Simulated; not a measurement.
**C8H14F4O2S (charge −1, doublet): density, localisation and related maps**

```yaml
atoms:
  - { symbol: C, position_ang: [-1.0359, -2.1922, -1.1802] }
  - { symbol: C, position_ang: [-1.7968, -1.2338, -0.2636] }
  - { symbol: C, position_ang: [-0.8287, -0.1693, 0.2589] }
  - { symbol: C, position_ang: [-0.0470, -0.5986, 1.4951] }
  - { symbol: C, position_ang: [1.3895, -0.1106, 1.5567] }
  - { symbol: F, position_ang: [1.9094, -0.5409, 2.7723] }
  - { symbol: F, position_ang: [1.4283, 1.2618, 1.5997] }
  - { symbol: C, position_ang: [2.2877, -0.5645, 0.4499] }
  - { symbol: C, position_ang: [2.6378, 0.2375, -0.7301] }
  - { symbol: F, position_ang: [2.1555, -1.9075, 0.2416] }
  - { symbol: F, position_ang: [0.2899, 0.5379, -2.2129] }
  - { symbol: S, position_ang: [-1.6881, 1.4404, 0.5397] }
  - { symbol: C, position_ang: [-0.6571, 2.5802, -0.3839] }
  - { symbol: O, position_ang: [-1.6625, 1.7893, 1.9797] }
  - { symbol: O, position_ang: [-3.0006, 1.4109, -0.1470] }
  - { symbol: H, position_ang: [-0.5579, -1.5848, -1.9698] }
  - { symbol: H, position_ang: [-0.2343, -2.7265, -0.6422] }
  - { symbol: H, position_ang: [-1.7056, -2.9445, -1.6308] }
  - { symbol: H, position_ang: [-2.2967, -1.7603, 0.5736] }
  - { symbol: H, position_ang: [-2.5875, -0.7276, -0.8376] }
  - { symbol: H, position_ang: [-0.1920, 0.0887, -0.6359] }
  - { symbol: H, position_ang: [-0.5470, -0.2578, 2.4181] }
  - { symbol: H, position_ang: [0.0110, -1.6988, 1.5227] }
  - { symbol: H, position_ang: [1.7324, 0.3633, -1.4270] }
  - { symbol: H, position_ang: [3.4551, -0.2501, -1.2877] }
  - { symbol: H, position_ang: [2.9627, 1.2412, -0.4158] }
  - { symbol: H, position_ang: [0.2110, 2.8330, 0.2382] }
  - { symbol: H, position_ang: [-0.3434, 2.0258, -1.3033] }
  - { symbol: H, position_ang: [-1.2893, 3.4578, -0.5783] }
```

Geometry: r2SCAN-D4/def2-SVP; at this geometry the atoms fall into two loosely joined parts.

Method: UKS PBE0-D4/def2-SVP.

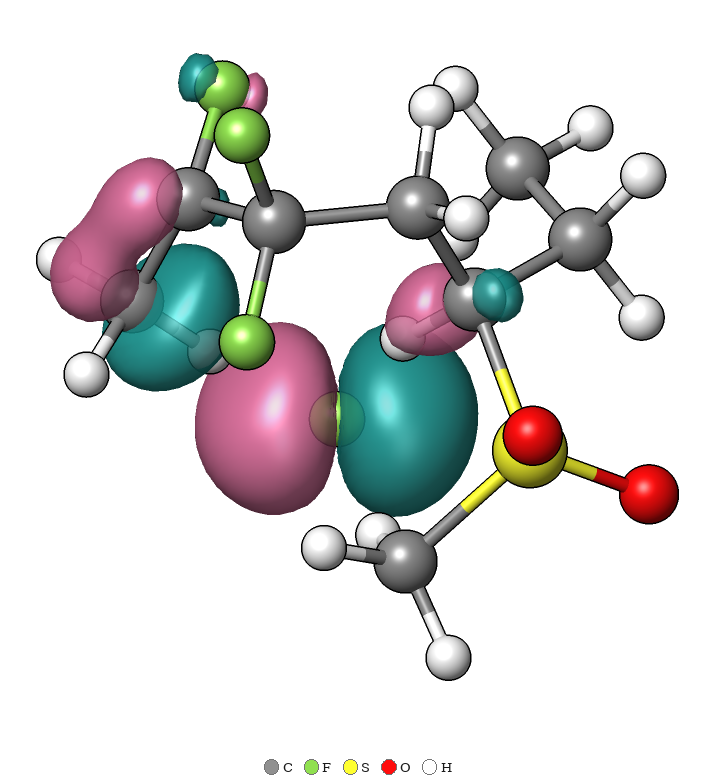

Figure 1. The HOMO−1 (β) at ±0.1 Å⁻³ᐟ² (teal and pink are the two phases), seen at a tilt.

> What is the character of this orbital?

It lies mainly on F11 (about 80 %) and C9 (about 5 %); largely a lone pair of F11. Its energy is −3.17 eV.

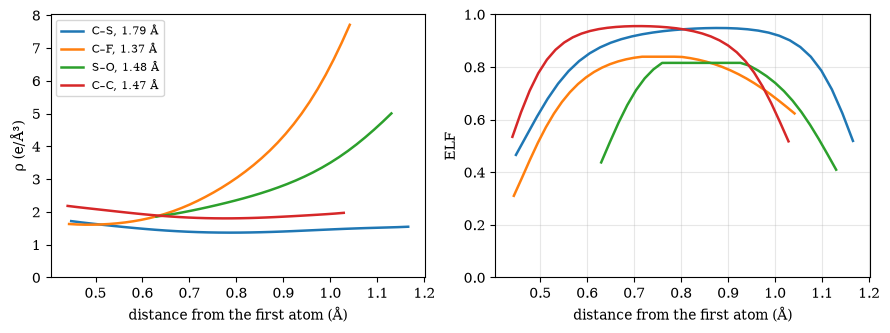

Figure 2. Electron density and electron localisation function along straight lines between neighbouring atoms. The curves leave out the atomic cores.

> Compare the contacts.

C–S (1.79 Å): ρ at the midpoint is about 1.4 e/Å³; the ELF peaks at about 0.95 between the atoms; a shared electron pair.
C–F (1.37 Å): ρ is about 2.1 e/Å³ halfway, with its minimum of 1.6 e/Å³ about 0.5 Å from C; the ELF peaks at about 0.85 between the atoms: a shared but strongly polarised pair.
S–O (1.48 Å): the density is about 2.2 e/Å³ at the midpoint; the ELF peaks at about 0.80 between the atoms, as expected for a short, strongly polar bond.
C–C (1.47 Å): ρ at the midpoint is about 1.8 e/Å³; the ELF peaks at about 0.95 between the atoms, as expected for a shared electron pair.

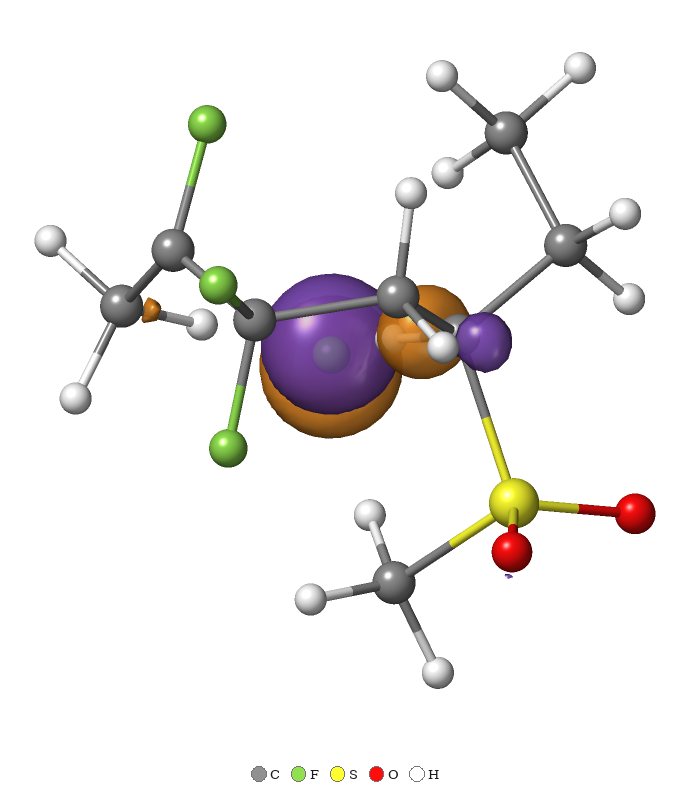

Figure 3. The HOMO (β) at ±0.2 Å⁻³ᐟ² (orange and purple are the two phases), seen at a tilt.

> Where does this orbital lie, and at what energy?

It lies mainly on F11 (about 75 %) and C3 (about 5 %); largely a lone pair of F11. Its energy is −3.08 eV.

Cost: the PBE0-D4/def2-SVP single point behind this (29 atoms in its input) took 25 s on 4 threads of Arm Neoverse V2. Command: `dft run in.yaml --threads 4 --pin off --events-out ev --progress --plain --max-ram 6963MiB`. The host was shared with other jobs. The program was a development build.
